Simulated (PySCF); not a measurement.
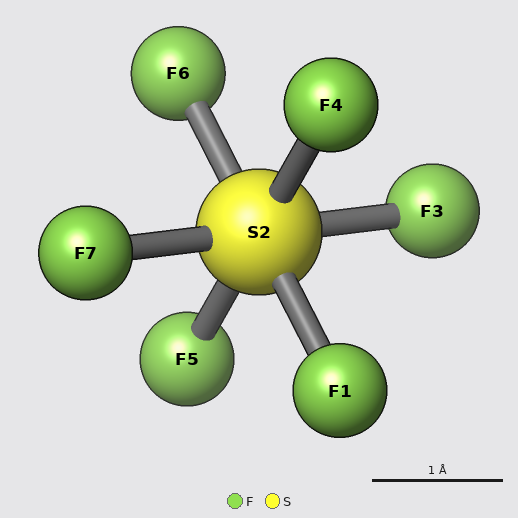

The view is orthographic, and the bar gives the scale. The computed structure is the end point of a PBE0-D3(BJ)/def2-SVP optimisation. No frequency run is at hand to confirm it as a minimum.

Reconstruct the coordinates (Å) as seen: x to the right, y up, z towards the viewer, origin at the mean of the atomic positions.

```xyz
7
SF6
F    0.63  -1.23   0.78
S    0.00   0.00   0.00
F    1.34   0.16  -0.82
F    0.56   0.98   1.11
F   -0.56  -0.98  -1.11
F   -0.63   1.23  -0.78
F   -1.34  -0.16   0.82
```

Cost: the PBE0-D3(BJ)/def2-SVP geometry optimisation behind this (7 atoms in its input) took 48 s of wall time on one thread (processor not recorded).
